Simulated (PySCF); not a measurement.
**NMR shielding calculation, with input and output: CH9B2NSi**

CH9B2NSi, SMILES BCBN[SiH3], computed with GIAO OLYP/MINI NMR shielding, non-relativistic, gas phase (PySCF 2.14.0).

The geometry comes from this level: GFN2-xTB. It belongs to a series of runs on one base structure; here: OLYP/MINI; grid level 4. Figures and captions count atoms from 1; the log counts them from 0 in places.

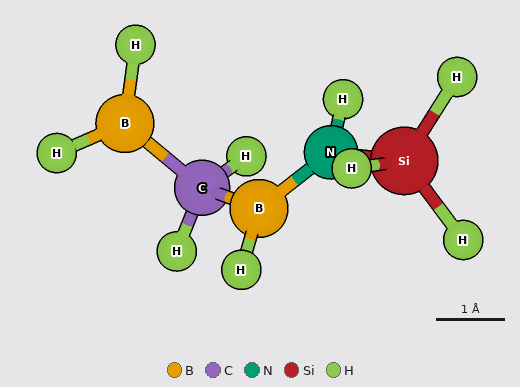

Figure 1. The structure as given in the input (ball-and-stick view, seen at a tilt). Bond lengths as drawn: B–C 1.56 to 1.60 Å, B–H 1.17 Å, B–N 1.40 Å, C–H 1.09 Å, H–N 1.01 Å, H–Si 1.46 to 1.47 Å and N–Si 1.74 Å.

### Input
```
{"job": {"kind": "nmr", "xc": "OLYP", "basis": "MINI", "pop": true, "grid": 4}, "charge": 0, "multiplicity": 1}
B     -2.386257     0.238005    -0.092088
C     -1.575242    -0.454133     1.041187
B     -0.128389     0.218083     0.967230
N      0.861039    -0.332644     0.149003
Si     2.509130     0.181319    -0.088377
H     -2.393215    -0.212096    -1.174671
H     -2.956654     1.240237     0.111417
H     -1.478137    -1.529505     0.891284
H     -1.994782    -0.272911     2.029025
H      0.133005     1.183457     1.577629
H      0.589974    -1.149569    -0.379726
H      3.002424    -0.650888    -1.187951
H      2.534357     1.600949    -0.439878
H      3.282070    -0.060776     1.133798
```

The first line tells a small driver script what to run in PySCF; the rest is the geometry in Å.

Run as:
```bash
OMP_NUM_THREADS=1 python <driver script> task.json out
```

### Output
```
coarse grid: 11528 points
cycle   1  E = -434.4599897261  dE =  1.840e-01  |g| = 4.643e-01  |ddm| = 5.334e+00
cycle   2  E = -434.2554874045  dE =  2.045e-01  |g| = 9.614e-01  |ddm| = 2.039e+00
cycle   3  E = -434.5240201694  dE = -2.685e-01  |g| = 1.497e-01  |ddm| = 1.416e+00
cycle   4  E = -434.5317876349  dE = -7.767e-03  |g| = 2.606e-02  |ddm| = 2.834e-01
cycle   5  E = -434.5320128900  dE = -2.253e-04  |g| = 5.804e-03  |ddm| = 5.748e-02
cycle   6  E = -434.5320259711  dE = -1.308e-05  |g| = 8.582e-04  |ddm| = 1.224e-02
cycle   7  E = -434.5320262681  dE = -2.970e-07  |g| = 1.276e-04  |ddm| = 1.879e-03
final grid: 282984 points
cycle   8  E = -434.5545918323  dE = -1.891e-05  |g| = 8.509e-03  |ddm| = 3.803e-02
cycle   9  E = -434.5545720308  dE =  1.980e-05  |g| = 1.179e-02  |ddm| = 3.538e-02
cycle  10  E = -434.5546153235  dE = -4.329e-05  |g| = 2.459e-03  |ddm| = 2.079e-02
cycle  11  E = -434.5546172085  dE = -1.885e-06  |g| = 4.263e-04  |ddm| = 4.070e-03
cycle  12  E = -434.5546172724  dE = -6.385e-08  |g| = 2.194e-05  |ddm| = 8.045e-04
cycle  13  E = -434.5546172727  dE = -2.866e-10  |g| = 4.213e-06  |ddm| = 7.100e-05
```

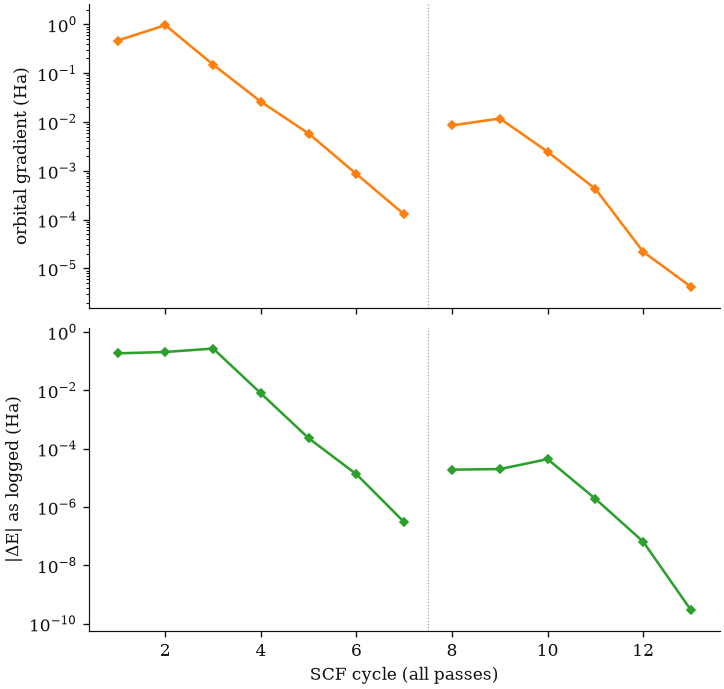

Figure 2. Convergence of the self-consistent field: orbital gradient and size of the energy change against the SCF cycle. The dotted line marks the change from a coarse to the final integration grid. The first 7 cycles use a coarse grid, the final grid takes over at cycle 8, and the field converges after 13 cycles in all.

```
converged SCF energy = -434.5546172727

GIAO shielding tensors (ppm)
atom      isotropic    diamagn.    paramagn.     s11        s22        s33       span
  0 B       72.805     190.232    -117.426     19.819     37.312    161.285    141.465
  1 C      177.073     236.741     -59.669    125.294    181.477    224.448     99.154
  2 B      109.036     189.997     -80.961     89.396     96.720    140.992     51.596
  3 N      218.046     300.881     -82.835    118.975    261.046    274.119    155.144
  4 Si     674.058     873.429    -199.371    626.789    639.137    756.248    129.459
  5 H       22.390      27.473      -5.083     15.015     23.460     28.694     13.680
  6 H       22.191      28.990      -6.798     15.565     23.084     27.926     12.361
  7 H       27.964      27.148       0.816     24.774     26.088     33.030      8.257
  8 H       27.338      29.875      -2.537     24.267     24.782     32.965      8.698
  9 H       26.274      29.702      -3.428     24.810     26.011     28.000      3.190
 10 H       27.040      25.620       1.421     19.762     27.779     33.580     13.818
 11 H       27.533      28.344      -0.811     23.206     25.755     33.638     10.432
 12 H       27.470      27.697      -0.227     23.058     26.072     33.280     10.222
 13 H       27.348      28.418      -1.070     22.910     25.760     33.373     10.463
```

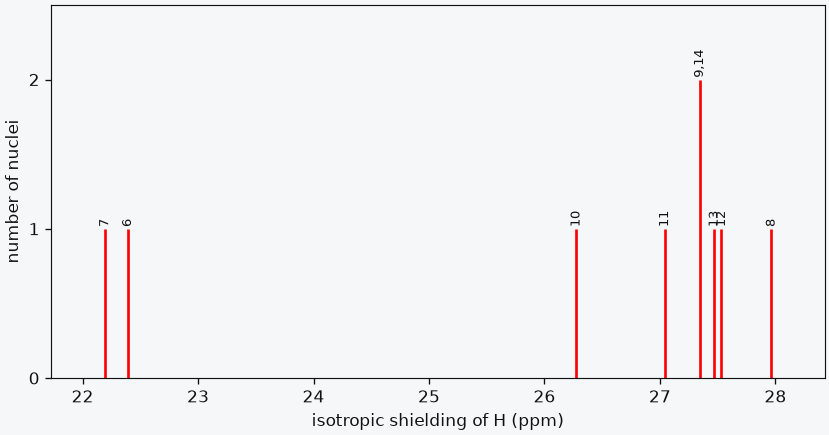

Figure 3. Isotropic shieldings of the hydrogen nuclei in this fixed geometry, labelled by atom number; shielding grows to the right, so chemical shift grows to the left. The least shielded is H7 (22.2 ppm), the most shielded H8 (28.0 ppm).

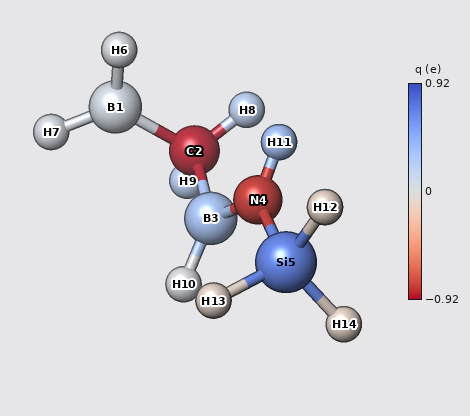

Figure 4. Mulliken charges, as the colour of each atom (ball-and-stick view, seen at a tilt; atoms are numbered from 1 in the order of the input; Mulliken charges depend strongly on the basis). By element: B +0.06 to +0.31, C −0.88, N −0.81, Si +0.66 and H −0.08 to +0.33 e.

### Summary

| quantity | value |
| --- | --- |
| outcome | converged |
| total energy | −434.554617 hartree |
| HOMO | −8.82 eV |
| LUMO | −4.31 eV |
| dipole moment | 2.58 D |
| isotropic shielding, B | 72.8 to 109.0 ppm |
| isotropic shielding, C | 177.1 ppm |
| isotropic shielding, N | 218.0 ppm |
| isotropic shielding, Si | 674.1 ppm |
| isotropic shielding, H | 22.2 to 28.0 ppm |
| hardware | 1 CPU thread, shared host |
| wall time | 7.5 s |
| peak memory | 0.53 GiB |

Settings chosen away from the usual ones: OLYP/MINI; grid level 4.

Hardware used: one thread of Arm Neoverse V1. The machine was shared with other jobs.
